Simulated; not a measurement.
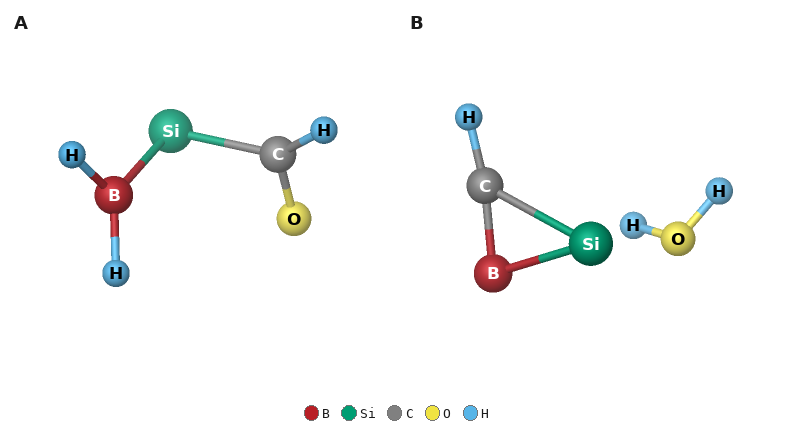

2 stationary structures of one formula. Geometries: PBE0-D4/def2-TZVP. Electronic energies: r2SCAN-D4/def2-TZVPP, without zero-point energy. No frequency run is at hand to confirm each as a minimum. Each is one conformer, not always the lowest.

### Which is lowest in energy, and by how much?

A is lowest (C1); B lies 12.3 kcal/mol above it (C1).

Give E(B) − E(A) in kcal/mol at these levels too: B3LYP-D4/def2-TZVPP; RHF-CCSD(T) (frozen core)/def2-TZVPP; ωB97M-V/def2-TZVPP; PBE-D4/def2-TZVPP; PBE0-D4/def2-TZVP; PBE0-D4/def2-TZVPP; r2SCAN-D4/def2-TZVPP.

```csv
level,E(B) − E(A) (kcal/mol)
B3LYP-D4/def2-TZVPP,+12.5
RHF-CCSD(T) (frozen core)/def2-TZVPP,+5.4
ωB97M-V/def2-TZVPP,+6.7
PBE-D4/def2-TZVPP,+11.6
PBE0-D4/def2-TZVP,+11.4
PBE0-D4/def2-TZVPP,+9.7
r2SCAN-D4/def2-TZVPP,+12.3
```

Time and hardware: 14 timed runs behind this (inputs of 7 atoms) took 1.8 to 36 s of wall time each (median 3.5 s), on 2 threads of Arm Neoverse V1. The hosts were shared with other jobs. The program was a development build.
